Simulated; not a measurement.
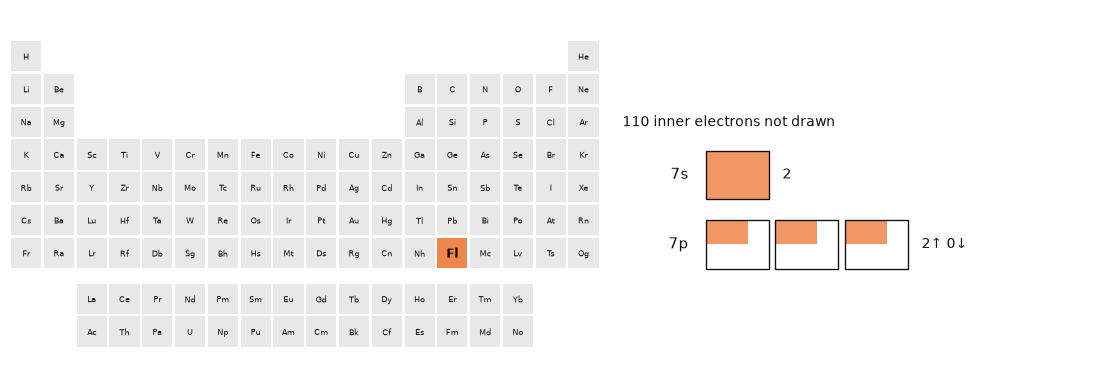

**Figure 1.** Left, the place of flerovium in the periodic table; right, the outer shells as the input fills them: a box for each of the 2l + 1 orbitals, shaded by the share of the shell that is filled, up spin in the upper half and down spin in the lower, with the electron count at the right.

Fl: atomic calculation

A free Fl atom in the configuration [Rn] 5f14 6d10 7s2 7p2 (high spin). Computed at this level: non-relativistic Kohn-Sham, r2SCAN, spin-polarised, spherical densities, point nucleus (the in-house radial solver).

## Key numbers

- outcome: converged
- total energy: −42697.4760 hartree
- kinetic energy: 42690.6769 hartree
- electron–nucleus energy: −101139.9568 hartree
- Hartree energy: 16369.7228 hartree
- exchange–correlation energy: −617.918806 hartree
- radius at density 0.001 e/bohr³: 5.11 bohr
- SCF iterations: 10
- hardware: 1 CPU thread, shared host

## Notes

Relativity is left out, which matters for an atom this heavy.

## The input
```
Z 114
configuration [Rn] 5f14 6d10 7s2 7p2 7p0
relativity non-relativistic
functional r2scan,r2scan
spin polarised
nucleus point
```

Energies in input and log are in hartree, lengths in bohr.

The run was one of a batch that the task file lists, launched with:
```bash
python <driver script> task.json out
```

## The program's output
```
1s      1   1.0000       -5766.86685551
2s      1   1.0000       -1046.68747599
2p      1   3.0000       -1019.41470150
3s      1   1.0000        -284.51443049
3p      1   3.0000        -270.57115185
3d      1   5.0000        -244.52278080
4s      1   1.0000         -81.57272780
4p      1   3.0000         -74.64371668
4d      1   5.0000         -61.62469256
4f      1   7.0000         -43.31241945
5s      1   1.0000         -20.67306413
5p      1   3.0000         -17.58424729
5d      1   5.0000         -11.95469379
5f      1   7.0000          -4.69759820
6s      1   1.0000          -3.62038056
6p      1   3.0000          -2.56169562
6d      1   5.0000          -0.86460739
7s      1   1.0000          -0.34351566
7p      1   2.0000          -0.15409484
1s      2   1.0000       -5766.86617709
2s      2   1.0000       -1046.68752855
2p      2   3.0000       -1019.41438142
3s      2   1.0000        -284.51437908
3p      2   3.0000        -270.57091825
3d      2   5.0000        -244.52253974
4s      2   1.0000         -81.57244483
4p      2   3.0000         -74.64335113
4d      2   5.0000         -61.62431869
4f      2   7.0000         -43.31206925
5s      2   1.0000         -20.67221199
5p      2   3.0000         -17.58335396
5d      2   5.0000         -11.95369176
5f      2   7.0000          -4.69624510
6s      2   1.0000          -3.61827367
6p      2   3.0000          -2.56015243
6d      2   5.0000          -0.86033548
7s      2   1.0000          -0.28997112
7p      2   0.0000          -0.08949702
Etot -42697.476039958296
Ekin 42690.67685061206
Encl -101139.95684803647
Eh 16369.722763255435
Exc -617.9188057893173
err 6.39892801993164e-06
it 10
```

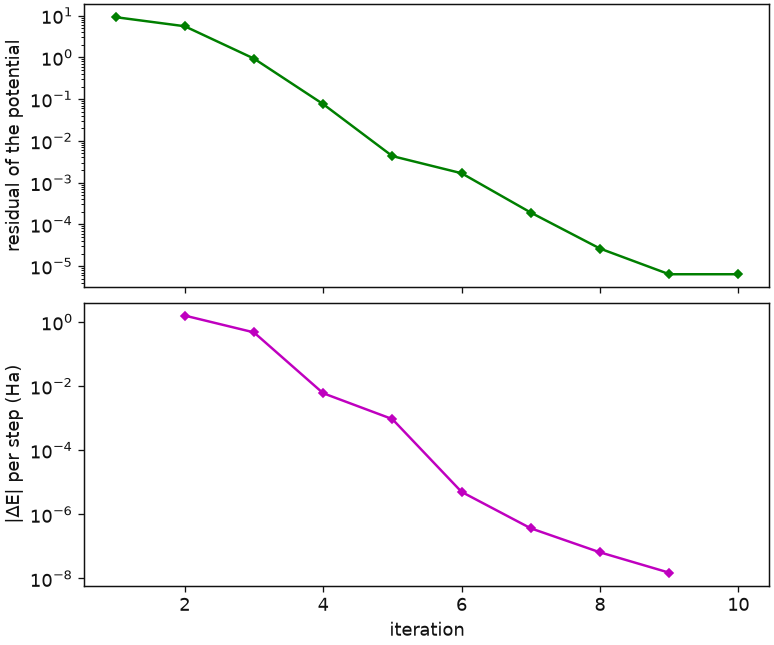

**Figure 2.** Convergence: residual of the potential and change of the energy from step to step (the smallest changes aren't drawn) against the iteration. The residual falls almost steadily, with no more than small rises or pauses. It goes from 9.2 to 6.4×10⁻⁶ in 10 steps.

## Orbitals

| orbital | occupation | energy (eV) | ⟨r⟩ (bohr) | outer maximum (bohr) |
| --- | --- | --- | --- | --- |
| 1s up | 1 | −156924.4 | 0.01325 | 0.00880 |
| 1s down | 1 | −156924.4 | 0.01325 | 0.00880 |
| 2s down | 1 | −28481.8 | 0.05501 | 0.0473 |
| 2s up | 1 | −28481.8 | 0.05501 | 0.0473 |
| 2p up | 3 | −27739.7 | 0.04629 | 0.0366 |
| 2p down | 3 | −27739.7 | 0.04629 | 0.0366 |
| 3s up | 1 | −7742.0 | 0.1347 | 0.126 |
| 3s down | 1 | −7742.0 | 0.1347 | 0.126 |
| 3p up | 3 | −7362.6 | 0.1272 | 0.118 |
| 3p down | 3 | −7362.6 | 0.1272 | 0.118 |
| 3d up | 5 | −6653.8 | 0.1093 | 0.0911 |
| 3d down | 5 | −6653.8 | 0.1093 | 0.0911 |
| 4s up | 1 | −2219.7 | 0.2769 | 0.268 |
| 4s down | 1 | −2219.7 | 0.2769 | 0.268 |
| 4p up | 3 | −2031.2 | 0.2737 | 0.263 |
| 4p down | 3 | −2031.1 | 0.2737 | 0.263 |
| 4d up | 5 | −1676.9 | 0.2647 | 0.249 |
| 4d down | 5 | −1676.9 | 0.2647 | 0.249 |
| 4f up | 7 | −1178.6 | 0.2431 | 0.204 |
| 4f down | 7 | −1178.6 | 0.2431 | 0.204 |
| 5s up | 1 | −562.543 | 0.5389 | 0.522 |
| 5s down | 1 | −562.520 | 0.5389 | 0.522 |
| 5p up | 3 | −478.492 | 0.5505 | 0.529 |
| 5p down | 3 | −478.467 | 0.5505 | 0.529 |
| 5d up | 5 | −325.304 | 0.5778 | 0.544 |
| 5d down | 5 | −325.277 | 0.5778 | 0.544 |
| 5f up | 7 | −127.828 | 0.6463 | 0.572 |
| 5f down | 7 | −127.791 | 0.6462 | 0.572 |
| 6s up | 1 | −98.516 | 1.115 | 1.04 |
| 6s down | 1 | −98.458 | 1.115 | 1.04 |
| 6p up | 3 | −69.707 | 1.199 | 1.10 |
| 6p down | 3 | −69.665 | 1.199 | 1.10 |
| 6d up | 5 | −23.527 | 1.490 | 1.27 |
| 6d down | 5 | −23.411 | 1.480 | 1.27 |
| 7s up | 1 | −9.348 | 2.947 | 2.53 |
| 7s down | 1 | −7.891 | 2.880 | 2.48 |
| 7p up | 2 | −4.193 | 3.621 | 3.03 |
| 7p down | 0 | −2.435 | 3.465 | 2.97 |

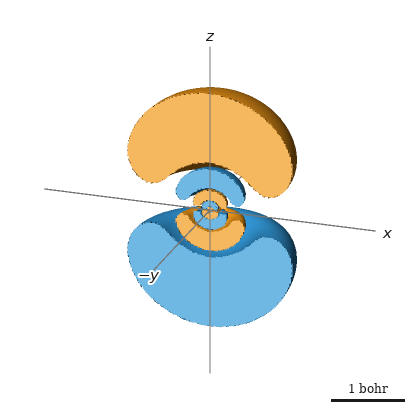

**Figure 3.** The 6p(z) orbital of up spin. The surface of constant |ψ| that holds about 80 % of the electron is drawn, orange where ψ is positive and blue where it is negative, with the half in front of the xz plane cut away and the cut face painted. The radial function comes from the spherical calculation and is multiplied by a real spherical harmonic; the overall sign is chosen so that the largest lobe of P(r) is positive. It has the nodal plane xy and 4 radial nodes, at r = 0.0519, 0.140, 0.305 and 0.644 bohr; only the outer 3 can be made out at this scale. The outermost maximum of P² lies at 1.10 bohr, ⟨r⟩ = 1.20 bohr, 90 % of the charge lies within 1.70 bohr, and the eigenvalue is −69.7 eV, with 3 electrons in the shell for this spin.

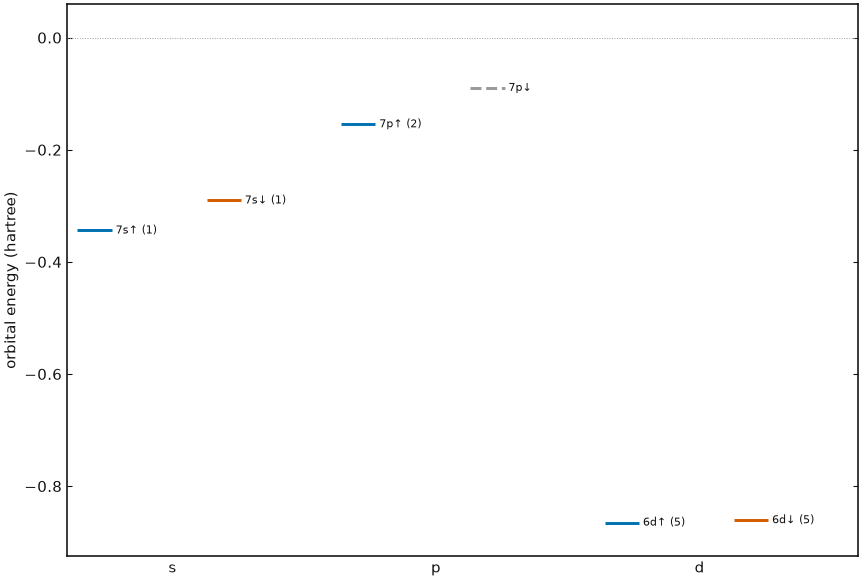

**Figure 4.** The outer levels are drawn by angular momentum (occupations in brackets, up spins at the left of each column and down spins at the right, empty levels dashed). The highest occupied level is 7p up at −0.154 hartree. From the top down the occupied levels run 7p up (−0.154 hartree), 7s down (−0.290 hartree), 7s up (−0.344 hartree), 6d down (−0.860 hartree), 6d up (−0.865 hartree). The lowest empty level drawn is 7p down at −0.0895 hartree. The largest exchange splitting (down less up) among the shells drawn in both spins is that of 7p, 0.0646 hartree.

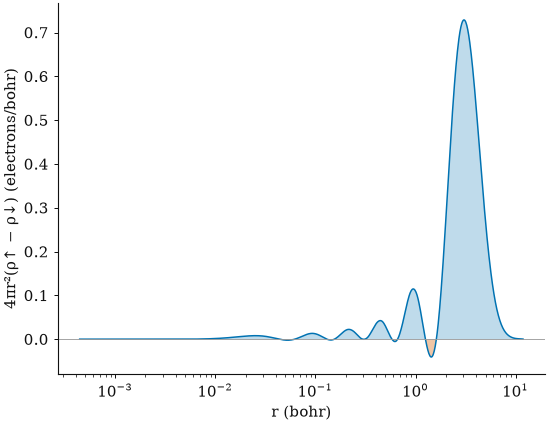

**Figure 5.** The radial spin density. The curve integrates to 2 unpaired electrons, held by 7p (+2). Its largest value, 0.729 electrons/bohr, lies near r = 3.0 bohr. Regions of the opposite sign hold 0.0099 electrons in all, from the polarisation of filled shells. At the nucleus the spin density is −2.38 bohr⁻³.

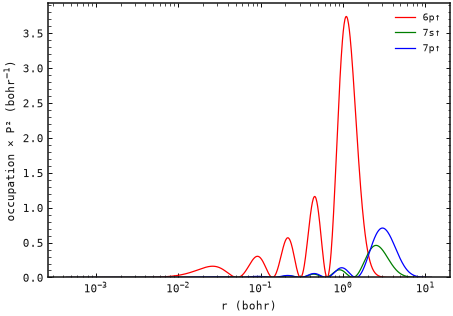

**Figure 6.** The radial probability densities P² of 7p up, 7s up and 6p up, each times its occupation. 6p up: outer maximum at 1.10 bohr, ⟨r⟩ = 1.20 bohr, 4 nodes, eigenvalue −69.7 eV; 7s up: outer maximum at 2.53 bohr, ⟨r⟩ = 2.95 bohr, 6 nodes, eigenvalue −9.35 eV; 7p up: outer maximum at 3.03 bohr, ⟨r⟩ = 3.62 bohr, 5 nodes, eigenvalue −4.19 eV.

Time and hardware: the run behind this took 0.34 s of wall time on one thread (processor not recorded).
